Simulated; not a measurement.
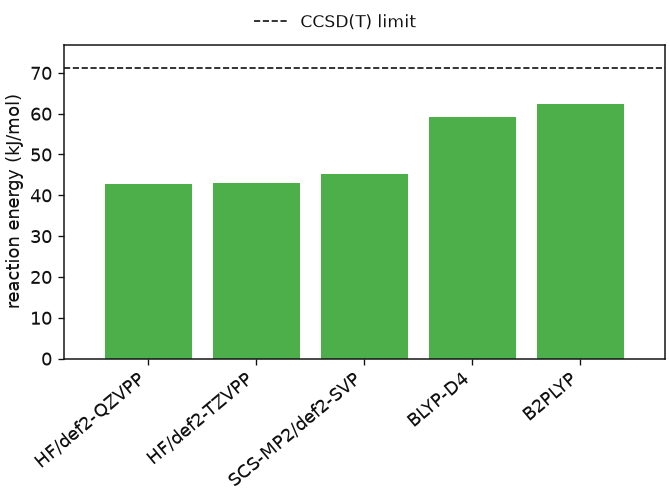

Electronic reaction energy of C₄H₁₀Ge (C[CH2][Ge][CH2]C) [singlet] + GaHOClF ([OH][Ga]([F])[Cl]) → C₂H₅ClFGaO (CC[O][Ga]([F])[Cl]) + C₂H₆Ge (C[CH2][GeH]) [singlet] (SMILES in brackets) at several levels (functionals in def2-TZVPP unless a basis is named), isolated molecules at PBE0-D4 triple-zeta geometries, minima by their frequencies, no zero-point or thermal terms. The line is frozen-core CCSD(T) at the basis limit (MP2 extrapolated from triple and quadruple zeta, plus CCSD(T) less MP2 in a smaller set). B2PLYP holds a correlation term that converges slowly with the basis, so part of the distance to the limit is basis error. No dispersion term is added to B2PLYP. The distance of SCS-MP2/def2-SVP to the limit includes basis error.

> What range do the values span, the line included?

From 42.8 kJ/mol (HF/def2-QZVPP) to 71.2 kJ/mol (CCSD(T) limit).

> What do zero-point energy and temperature add?

Zero-point change −5.3 kJ/mol; at 298.15 K and 1 bar the CCSD(T) limit plus thermal terms gives an enthalpy of reaction of 65.7 and a free energy of 65.7 kJ/mol (harmonic PBE0-D4 modes, ideal gas).

Caveats: no scalar relativity up to krypton; outer-core shells are correlated without core-valence functions, which makes the correlated values less sure; one conformer of each flexible molecule.
